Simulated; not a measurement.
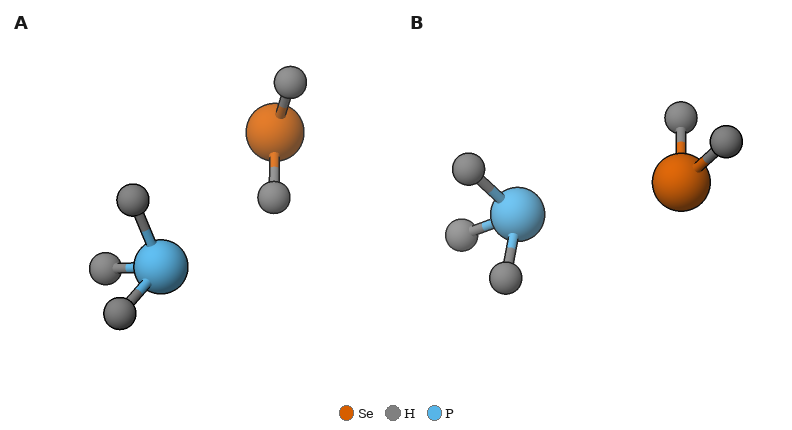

2 stationary structures of one formula. Geometries: PBE0-D4/def2-TZVP. Electronic energies: CCSD(T)/CBS (MP2 limit from def2-TZVPPD and def2-QZVPPD plus CCSD(T) − MP2), without zero-point energy.

Question: Rank them by energy, lowest first.

Answer: B is lowest (a minimum); A lies 0.8 kJ/mol above it (a minimum). A is `P.[SeH2]`, B is `P.[SeH2]`.

Give E(B) − E(A) in kJ/mol at these levels too: HSE06 (plane-wave form)-D4/def2-TZVPPD; B97M-V/def2-TZVPPD; RHF-MP2 (frozen core)/def2-QZVPPD; revPBE-D4/def2-TZVPPD; PBE-D4/def2-TZVPPD; BLYP-D4/def2-TZVPPD; ωB97X-V/def2-TZVPPD; RHF-CCSD(T) (frozen core)/def2-TZVPPD.

```csv
level,E(B) − E(A) (kJ/mol)
HSE06 (plane-wave form)-D4/def2-TZVPPD,0.0
B97M-V/def2-TZVPPD,−0.9
RHF-MP2 (frozen core)/def2-QZVPPD,−0.7
revPBE-D4/def2-TZVPPD,−0.2
PBE-D4/def2-TZVPPD,0.0
BLYP-D4/def2-TZVPPD,−0.5
ωB97X-V/def2-TZVPPD,−0.6
RHF-CCSD(T) (frozen core)/def2-TZVPPD,0.0
```

Cost: 16 of the runs behind this (inputs of 7 atoms) needed 1.5 to 66 s of wall time each (median 5.2 s), on 2 threads (processor not recorded). Among them: PBE-D4/def2-TZVPPD (2 runs), 1.6 to 2.3 s each; CCSD(T)/def2-TZVPPD (2 runs), 44 to 66 s each. This isn't a like-for-like benchmark. The program was a development build.
